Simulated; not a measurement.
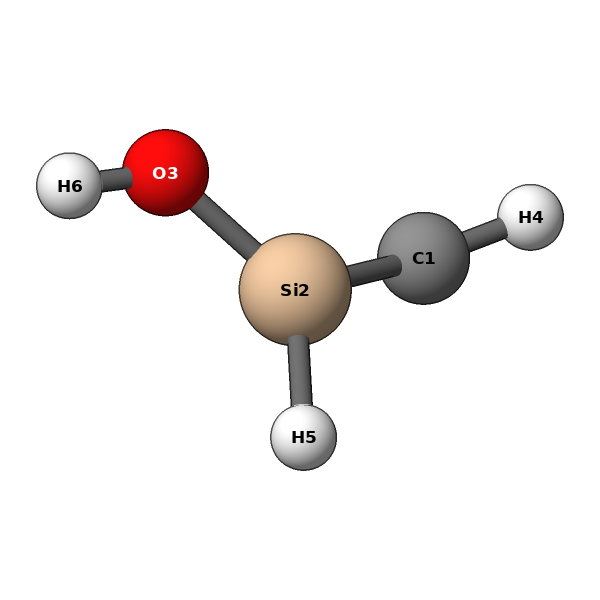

The questions are on Mulliken charges. State: charge +1, singlet. Computed geometry: PBE0-D4/def2-TZVP optimisation. No frequency run is at hand to confirm it as a minimum. Method: RKS PBE0-D4/def2-TZVP.

List the Mulliken charges.

```json
{"atom": "C1", "value (e)": "−0.02"}
{"atom": "Si2", "value (e)": "0.62"}
{"atom": "O3", "value (e)": "−0.40"}
{"atom": "H4", "value (e)": "0.27"}
{"atom": "H5", "value (e)": "0.14"}
{"atom": "H6", "value (e)": "0.40"}
```

Mulliken values depend strongly on the basis set and can even reverse the polarity of a bond.

Time and hardware: the PBE0-D4/def2-TZVP relaxation behind this (6 atoms in its input) took 23 s on 2 threads of Arm Neoverse V2. The host was shared, and the program was a development build.
